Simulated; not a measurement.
# Simulated STM of 2H-TaSTe, 3 layers, AA, part 3 of 3

Aim: Tersoff-Hamann images and vacuum spectra of 2H-TaSTe, 3 layers, AA.

Plane-wave DFT, LDA, built-in PAW (the session's first sound run).

So far, work function, upper face (eV): step 3 (images and spectra) 5.61.

## (4) Another functional: hamiltonian.xc = "rpbe"

This step: plane-wave DFT, RPBE, built-in PAW; Tersoff-Hamann images, but for the change named below.

The geometry is kept and the functional is RPBE; other changes against the main runs: but for the change named below files.

input.yaml

```yaml
crystal:
  lattice:
    - [3.4458859055, 0.0, 0.0]
    - [-1.7229429528, 2.9842247327, 0.0]
    - [0.0, 0.0, 34.27128894]
  atoms:
    - { symbol: Te, position: [0.3333333333, 0.6666666667, 0.2480210188] }
    - { symbol: Ta, position: [0.0, 0.0, 0.3043978315] }
    - { symbol: S, position: [0.3333333333, 0.6666666667, 0.3452433693] }
    - { symbol: Te, position: [0.3333333333, 0.6666666667, 0.4513132085] }
    - { symbol: Ta, position: [0.0, 0.0, 0.5077256596] }
    - { symbol: S, position: [0.3333333333, 0.6666666667, 0.5486182147] }
    - { symbol: Te, position: [0.3333333333, 0.6666666667, 0.6547010337] }
    - { symbol: Ta, position: [0.0, 0.0, 0.7111360718] }
    - { symbol: S, position: [0.3333333333, 0.6666666667, 0.7519789812] }
kpoints:
  mp_grid: { grid: [18, 18, 1] }
hamiltonian:
  xc: rpbe
scf:
  occupations: { method: fermi_dirac, width: 0.05 }
  convergence: { dr2_threshold: 1.0e-09 }
  n_extra_bands: 16
efield:
  axis: 3
  dipole_correction: true
  ramp_position: 0.97
  ramp_width: 0.06
output:
  band_densities: [{ e_range: [-2.0, 0] }, { e_range: [0, 2.0] }]
  write_potential: true
  write_density: true
  volumetric_format: npy
```

On the command line:

```bash
$ dft run input.yaml --threads 4 --pin off --max-ram 12288MiB --backend cpu --events-out ev --progress --plain --runs-dir out
```

Numbers of over 12 decimals in the logs are rounded to 6 here.

The program printed:

```text
[...]
Crystal: 9 atoms, lattice volume = 352.422 Å³
Basis set: ecut = 420 eV, 6835 PW (Γ)
Bands: 69, of which v1, the nominal top of the filled ones, is band 53 counted from 1 (52 counted from 0)
Symmetry: 6 space group operations
[...]
k-points: 37 of 324 (time reversal used)
[...]
SCF iter   1: F=—  HF=-53523.142698 eV  |F-HF|=—  |Δ(HF+E_count)|=         —  Δρ=6.87e-3  dr2=8.44e0  ethr=1.77e-3  p=-0.026 e·Å  D=-1.36e-2 V/Å  ΔV_dip=0.47 eV  dr2_dipole=5.94e0  V_vac-E_F(+/−)=4.82/4.35 eV  ⟨swp⟩=7.7  Hψ=11742  notcnv=0  defer=115
[...]
SCF iter  12: F=-53523.100435 eV  HF=-53523.100435 eV  |F-HF|=2.91e-11  |Δ(HF+E_count)|=  1.75e-10  Δρ=1.55e-7  dr2=1.61e-10  ethr=1.00e-12  p=-0.033 e·Å  D=-1.70e-2 V/Å  ΔV_dip=0.58 eV  dr2_dipole=3.32e-12  V_vac-E_F(+/−)=5.27/4.69 eV  ⟨swp⟩=14.1  Hψ=10315  notcnv=0
SCF 1 converged in 12 iterations: F = -53523.100435 eV  dr2 = 1.61e-10
[...]
SCF converged after 12 iterations
Free energy (F): -53523.100435 eV
[...]
Internal energy: -53523.013686 eV  (E = F + TS)
E sigma→0 (E₀):  -53523.057061 eV
Entropy (-TS):   -0.086750 eV (-9.639 meV/atom)
Fermi energy:    4.466903 eV
Dipole field:    D = -0.016999 V/Å  (p = -0.033108 e·Å, saw-weighted, corrected)
Work function:   Φ+ = 5.2745 eV   Φ− = 4.6919 eV
[...]
--- Band table (eV; the first three rows and the last of 37) ---
  k-point 0: bands = [... 49 lower, 4.1208, 4.1208, 5.2674, 5.4892, 5.7008, 7.6106, 7.6106, 7.6390, ... 12 higher]
  k-point 1: bands = [... 49 lower, 4.0628, 4.0743, 5.2400, 5.4392, 5.6269, 7.5615, 7.5949, 7.6355, ... 12 higher]
  k-point 2: bands = [... 49 lower, 3.9515, 3.9632, 5.1254, 5.2723, 5.4058, 7.2958, 7.3443, 7.3971, ... 12 higher]
  k-point 36: bands = [... 49 lower, 2.7834, 3.1287, 4.7410, 4.7682, 4.8010, 6.3488, 6.3667, 6.3879, ... 12 higher]
--- Band densities, each state counted as filled ---
  window                                       electrons  max residual (eV)  cut levels
  e_range: [-2, 0]                             13.067901             5.5e-6           0
  e_range: [0, 2]                               2.944444             3.1e-4           0
```

It took 39 s on 4 threads of Arm Neoverse V1, shared host; peak memory 1.4 GiB; 2.6 min of CPU time.

This step gave:

| Quantity | Value |
| --- | --- |
| energy at zero smearing | -53523.0571 eV |
| work function, upper face | 5.274 eV |
| work function, lower face | 4.692 eV |
| dipole along the normal | -0.03311 e·Å |
| decay constant at -2 V | 1.475 Å⁻¹ |
| decay constant at +2 V | 1.093 Å⁻¹ |
| step between the vacuum levels | 0.5826 eV |

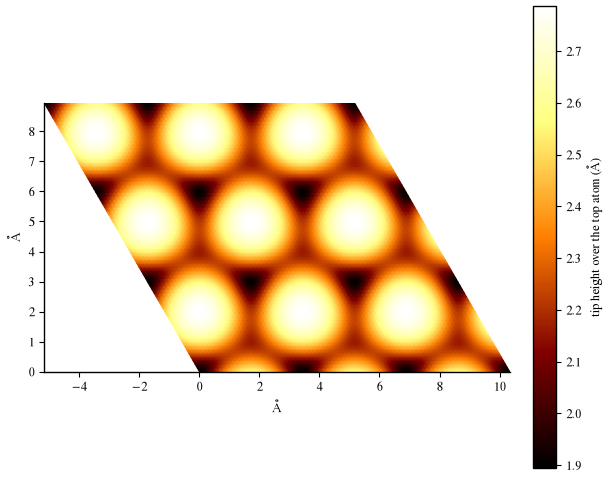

Tip height over the top atom over a1 and a2. Constant current at the density 3.356e-04 e/Å^3, sample bias -2 V. The cell is repeated, with its origin at the lower left corner.

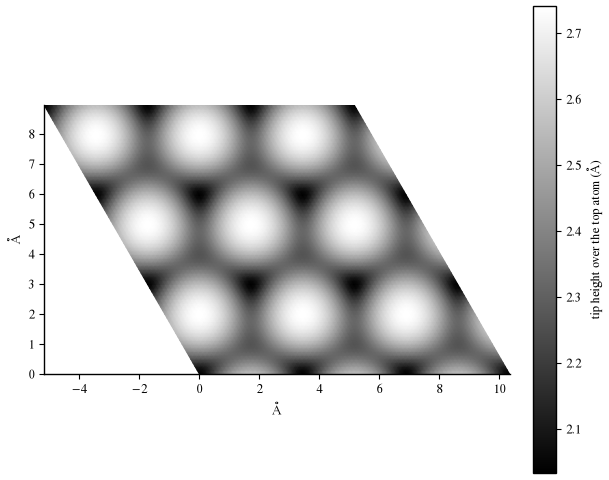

Tip height over the top atom over a1 and a2. Constant current at the density 3.264e-04 e/Å^3, sample bias +2 V. The cell is repeated, with its origin at the lower left corner.

The work function comes to 5.27 eV, -0.33 eV from the first level.

## (5) Another functional: hamiltonian.xc = "pbe"

This step: plane-wave DFT, PBE, built-in PAW; Tersoff-Hamann images, but for the change named below.

The geometry is kept and the functional is PBE; other changes against the main runs: but for the change named below files.

input.yaml, as its differences from that of step 4:

```diff
@@ -18,3 +18,3 @@
 hamiltonian:
-  xc: rpbe
+  xc: pbe
 scf:
```

The program printed:

```text
[...]
Crystal: 9 atoms, lattice volume = 352.422 Å³
Basis set: ecut = 420 eV, 6835 PW (Γ)
Bands: 69, of which v1, the nominal top of the filled ones, is band 53 counted from 1 (52 counted from 0)
Symmetry: 6 space group operations
[...]
k-points: 37 of 324 (time reversal used)
[...]
SCF iter   1: F=—  HF=-53448.638584 eV  |F-HF|=—  |Δ(HF+E_count)|=         —  Δρ=6.78e-3  dr2=8.40e0  ethr=1.77e-3  p=-0.026 e·Å  D=-1.36e-2 V/Å  ΔV_dip=0.47 eV  dr2_dipole=5.89e0  V_vac-E_F(+/−)=4.92/4.46 eV  ⟨swp⟩=7.7  Hψ=11743  notcnv=0  defer=110
[...]
SCF iter  12: F=-53448.590412 eV  HF=-53448.590412 eV  |F-HF|=9.46e-11  |Δ(HF+E_count)|=  2.04e-10  Δρ=1.22e-7  dr2=1.11e-10  ethr=1.00e-12  p=-0.032 e·Å  D=-1.63e-2 V/Å  ΔV_dip=0.56 eV  dr2_dipole=9.44e-12  V_vac-E_F(+/−)=5.37/4.81 eV  ⟨swp⟩=13.5  Hψ=9935  notcnv=0
SCF 1 converged in 12 iterations: F = -53448.590412 eV  dr2 = 1.11e-10
[...]
SCF converged after 12 iterations
Free energy (F): -53448.590412 eV
[...]
Internal energy: -53448.503066 eV  (E = F + TS)
E sigma→0 (E₀):  -53448.546739 eV
Entropy (-TS):   -0.087345 eV (-9.705 meV/atom)
Fermi energy:    4.356320 eV
Dipole field:    D = -0.016302 V/Å  (p = -0.031751 e·Å, saw-weighted, corrected)
Work function:   Φ+ = 5.3670 eV   Φ− = 4.8083 eV
[...]
--- Band table (eV; the first three rows and the last of 37) ---
  k-point 0: bands = [... 49 lower, 4.0169, 4.0169, 5.1485, 5.3773, 5.5897, 7.5099, 7.5099, 7.5387, ... 12 higher]
  k-point 1: bands = [... 49 lower, 3.9590, 3.9703, 5.1239, 5.3287, 5.5168, 7.4525, 7.4860, 7.5300, ... 12 higher]
  k-point 2: bands = [... 49 lower, 3.8476, 3.8591, 5.0148, 5.1643, 5.2974, 7.1697, 7.2257, 7.2817, ... 12 higher]
  k-point 36: bands = [... 49 lower, 2.6985, 3.0469, 4.6243, 4.6531, 4.6870, 6.2199, 6.2390, 6.2611, ... 12 higher]
--- Band densities, each state counted as filled ---
  window                                       electrons  max residual (eV)  cut levels
  e_range: [-2, 0]                             13.104938             3.6e-6           0
  e_range: [0, 2]                               3.129630             4.4e-4           0
```

Run time: 39 s. Hardware: 4 threads; peak memory 1.4 GiB; 2.6 min of CPU time.

Numbers from this step:

| Quantity | Value |
| --- | --- |
| energy at zero smearing | -53448.5467 eV |
| work function, upper face | 5.367 eV |
| work function, lower face | 4.808 eV |
| dipole along the normal | -0.03175 e·Å |
| decay constant at -2 V | 1.485 Å⁻¹ |
| decay constant at +2 V | 1.108 Å⁻¹ |
| step between the vacuum levels | 0.5587 eV |

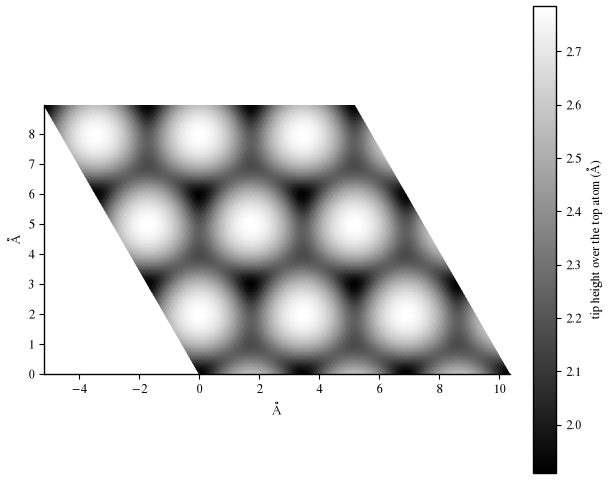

Tip height over the top atom over a1 and a2. Constant current at the density 3.213e-04 e/Å^3, sample bias -2 V. The cell is repeated, with its origin at the lower left corner.

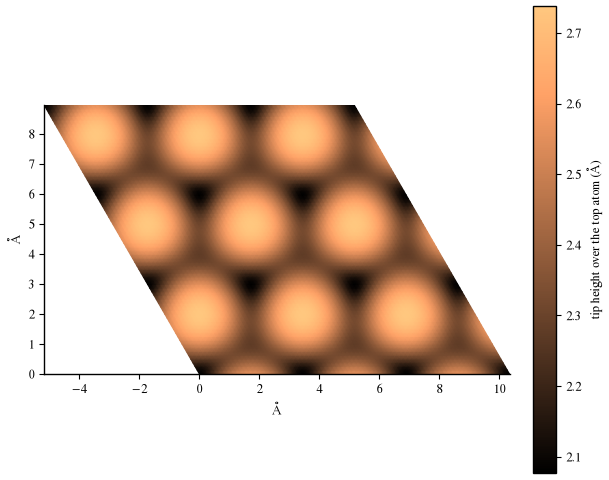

Tip height over the top atom over a1 and a2. Constant current at the density 3.059e-04 e/Å^3, sample bias +2 V. The cell is repeated, with its origin at the lower left corner.

The work function comes to 5.37 eV, -0.24 eV from the first level.

## (6) The same run with other settings

This step: plane-wave DFT, LDA, built-in PAW; Tersoff-Hamann images.

A run with a changed input: it repeats the earlier run that gave the images with kpoints.mp_grid.grid from [18, 18, 1] to [5, 5, 1]; its output block differs too.

input.yaml, as its differences from that of step 5:

```diff
@@ -16,5 +16,5 @@
 kpoints:
-  mp_grid: { grid: [18, 18, 1] }
+  mp_grid: { grid: [5, 5, 1] }
 hamiltonian:
-  xc: pbe
+  xc: lda
 scf:
```

The program printed:

```text
[...]
Crystal: 9 atoms, lattice volume = 352.422 Å³
Basis set: ecut = 420 eV, 6835 PW (Γ)
Bands: 69, of which v1, the nominal top of the filled ones, is band 53 counted from 1 (52 counted from 0)
Symmetry: 6 space group operations
[...]
k-points: 5 of 25 (time reversal used)
[...]
SCF iter   1: F=—  HF=-52144.185635 eV  |F-HF|=—  |Δ(HF+E_count)|=         —  Δρ=8.01e-3  dr2=4.77e0  ethr=1.77e-3  p=-0.026 e·Å  D=-1.36e-2 V/Å  ΔV_dip=0.47 eV  dr2_dipole=2.74e0  V_vac-E_F(+/−)=5.24/4.77 eV  ⟨swp⟩=7.6  Hψ=1493  notcnv=0  defer=14
[...]
SCF iter  10: F=-52144.097581 eV  HF=-52144.097581 eV  |F-HF|=1.16e-10  |Δ(HF+E_count)|=   5.74e-9  Δρ=3.78e-7  dr2=5.82e-10  ethr=1.00e-12  p=-0.025 e·Å  D=-1.31e-2 V/Å  ΔV_dip=0.45 eV  dr2_dipole=6.68e-13  V_vac-E_F(+/−)=5.51/5.07 eV  ⟨swp⟩=15.2  Hψ=1461  notcnv=0
SCF 1 converged in 10 iterations: F = -52144.097581 eV  dr2 = 5.82e-10
[...]
SCF converged after 10 iterations
Free energy (F): -52144.097581 eV
[...]
Internal energy: -52144.035281 eV  (E = F + TS)
E sigma→0 (E₀):  -52144.066431 eV
Entropy (-TS):   -0.062300 eV (-6.922 meV/atom)
Fermi energy:    4.108579 eV
Dipole field:    D = -0.013068 V/Å  (p = -0.025452 e·Å, saw-weighted, corrected)
Work function:   Φ+ = 5.5139 eV   Φ− = 5.0660 eV
[...]
--- Band table (eV; the first three rows and the last of 5) ---
  k-point 0: bands = [... 49 lower, 3.7326, 3.7326, 4.8266, 5.0562, 5.2663, 7.2222, 7.2222, 7.2511, ... 12 higher]
  k-point 1: bands = [... 49 lower, 3.4088, 3.4195, 4.2793, 4.3376, 4.3889, 6.2044, 6.3483, 6.4812, ... 12 higher]
  k-point 2: bands = [... 49 lower, 3.4897, 3.5175, 3.5390, 3.5802, 3.6102, 6.4493, 6.5552, 6.6638, ... 12 higher]
  k-point 4: bands = [... 49 lower, 2.4963, 2.8401, 4.1489, 4.1925, 4.2342, 6.2890, 6.3134, 6.3409, ... 12 higher]
--- Band densities, each state counted as filled ---
  window                                       electrons  max residual (eV)  cut levels
  e_range: [-2, 0]                             11.600000             3.7e-6           0
  e_range: [0, 2]                               4.080000             3.2e-4           0
```

Wall time 5.3 s (4 threads); peak memory 0.81 GiB.

```csv
quantity,this run,earlier run,difference
"work function, upper face (eV)",5.514,5.608,-0.094
"work function, lower face (eV)",5.066,5.101,-0.035
dipole along the normal (e·Å),-0.02545,-0.02884,0.0034
decay constant at -2 V (Å⁻¹),1.530,1.513,0.017
"corrugation at -2 V, setpoint from 2.5 Å (Å)",0.8736,0.8590,0.015
decay constant at +2 V (Å⁻¹),1.149,1.140,0.0090
"corrugation at +2 V, setpoint from 2.5 Å (Å)",0.7051,0.5967,0.11
```

What moves beyond 0.01 in its unit (for the dipole 0.5 % and 5e-5 e·Å, for corrugations under 0.1 Å a tenth of their size): dipole along the normal (+0.00339 e·Å), corrugation at +2 V, setpoint from 2.5 Å (+0.108 Å), work function, upper face (-0.0945 eV), work function, lower face (-0.0348 eV) and decay constant at -2 V (+0.0173 Å⁻¹), among others.

The change shows in the results, which are not taken further.

## (7) The same run with other settings

An input spoilt on purpose, to show how the run answers: it repeats the earlier run that gave the images with efield.ramp_width from 0.06 to 0.9, and scf.max_iter set to 50; its output block differs too.

input.yaml, as its differences from that of step 6:

```diff
@@ -16,3 +16,3 @@
 kpoints:
-  mp_grid: { grid: [5, 5, 1] }
+  mp_grid: { grid: [18, 18, 1] }
 hamiltonian:
@@ -23,2 +23,3 @@
   n_extra_bands: 16
+  max_iter: 50
 efield:
@@ -27,3 +28,3 @@
   ramp_position: 0.97
-  ramp_width: 0.06
+  ramp_width: 0.9
 output:
```

The program printed:

```text
scf.n_extra_bands = 16 over 53 filled bands (N_el = 105.0): the run solves 69 bands
Engine: dft, aarch64-unknown-linux-gnu
Pseudopotentials: kind: paw
Pseudopotential: Te, paw, valence charge 16, recommended cutoff 420 eV (normal), Te.paw
Pseudopotential: Ta, paw, valence charge 13, recommended cutoff 420 eV (normal), Ta.paw
Pseudopotential: S, paw, valence charge 6, recommended cutoff 420 eV (normal), S.paw
Functional definition: SPW92
  exchange = slater_x
  correlation = pw_c
Crystal: 9 atoms, lattice volume = 352.422 Å³
Basis set: ecut = 420 eV, 6835 PW (Γ)
Bands: 69, of which v1, the nominal top of the filled ones, is band 53 counted from 1 (52 counted from 0)
Symmetry: 6 space group operations
Space group: P3m1 (ITA 156), of the structure as read, at distance tolerance 7.1e-5 Å
k-points: 37 of 324 (time reversal used)
Non-local potential: Te, projectors of the file, l = 0: 2, l = 1: 2, l = 2: 2, l = 3: 2
Non-local potential: Ta, projectors of the file, l = 0: 3, l = 1: 2, l = 2: 2, l = 3: 1
Non-local potential: S, projectors of the file, l = 0: 2, l = 1: 2, l = 2: 2
PAW form: soft (Blöchl's): semilocal exchange-correlation on the pseudo side does not see the compensation charge
PAW frozen core: Te, regenerated for the run's functional, and the local potential with it (the file was generated under x = pbe(κ = 0.804, μ = 0.219515), c = pbe(β = 0.066725))
PAW frozen core: Ta, regenerated for the run's functional, and the local potential with it (the file was generated under x = pbe(κ = 0.804, μ = 0.219515), c = pbe(β = 0.066725))
PAW frozen core: S, regenerated for the run's functional, and the local potential with it (the file was generated under x = pbe(κ = 0.804, μ = 0.219515), c = pbe(β = 0.066725))
PAW one-centre angular grid: Te, 590 points (default); XC on 64 Gauss nodes
PAW one-centre angular grid: Ta, 590 points (default); XC on 64 Gauss nodes
PAW one-centre angular grid: S, 110 points (default); XC on 64 Gauss nodes
Initial density: superposition of atomic densities (neutral atoms: chi_scale 0, normalization atom), corrected by the library's trained network
Initial wavefunctions: pseudopotential atomic-orbital guess
Functional: x = slater, c = lda
Error: efield: ion 0 (Te) at fractional coordinate 0.2480 along the field axis lies inside the sawtooth ramp with 2 of the planes that the density is read on at each end, [0.9617, 0.8783] — the ramp must sit in vacuum (an ion there feels the fictitious reversed slope); set or move the ramp (efield.ramp_position / ramp_width) or move the geometry
```

Run time: 0.34 s. Hardware: 4 threads; peak memory 0.57 GiB.

The program refused the input before any cycle.

The program's message: “Error: efield: ion 0 (Te) at fractional coordinate 0.2480 along the field axis lies inside the sawtooth ramp with 2 of the planes that the density is read on at each end, [0.9617, 0.8783] — the ramp m …”

The fault put into the input: a ramp so wide that it reaches the atoms.

## (8) What came out

| Property | Result |
| --- | --- |
| work function | 5.61 eV |
| filled states, sample bias -0.8 V, setpoint the mean density at 2.5 Å | corrugation 0.71 Å, highest over S |
| filled states, sample bias -0.8 V, setpoint the mean density at 4 Å | corrugation 0.47 Å, highest over S |
| filled states, sample bias -2 V, setpoint the mean density at 2.5 Å | corrugation 0.86 Å, highest over S |
| filled states, sample bias -2 V, setpoint the mean density at 4 Å | corrugation 0.41 Å, highest over S |
| filled states, sample bias -3 V, setpoint the mean density at 2.5 Å | corrugation 0.70 Å, highest over S |
| filled states, sample bias -3 V, setpoint the mean density at 4 Å | corrugation 0.31 Å, highest over S |
| empty states, sample bias +0.8 V, setpoint the mean density at 2.5 Å | corrugation 0.67 Å, highest over S |
| empty states, sample bias +0.8 V, setpoint the mean density at 4 Å | corrugation 0.13 Å, highest over S |
| empty states, sample bias +2 V, setpoint the mean density at 2.5 Å | corrugation 0.60 Å, highest over S |
| empty states, sample bias +2 V, setpoint the mean density at 4 Å | corrugation 0.11 Å, highest over S |
| empty states, sample bias +3 V, setpoint the mean density at 2.5 Å | corrugation 0.60 Å, highest over S |
| empty states, sample bias +3 V, setpoint the mean density at 4 Å | corrugation 0.12 Å, highest over S |

**Reading.** The bright spots lie over S in the filled states and over S in the empty states, with corrugations from 0.11 to 0.86 Å. Between 3 and 5 Å the density falls as exp(−2κz) with κ from 1.09 to 1.51 Å⁻¹, so the current drops by a factor of 8.8 to 21 per ångström. The Tersoff-Hamann model takes an s-wave tip and leaves out forces between tip and sample. Images nearer than 3 Å are at the edge of what it can describe. The first relaxation ran with spin and lost its moment, and the later runs have none; other magnetic states were not tried. Spin-orbit coupling is left out, which matters for the bands of elements this heavy.

[Logs are printed without paths, hosts, clocks, repeated set-up lines and the standing remarks that a program may print on its own settings, such as how far it seeks lower states.]

[Hosts, paths, dates, database ids (printed as entryN), source tags and the programs' standing remarks are cut or masked in the printed files.]
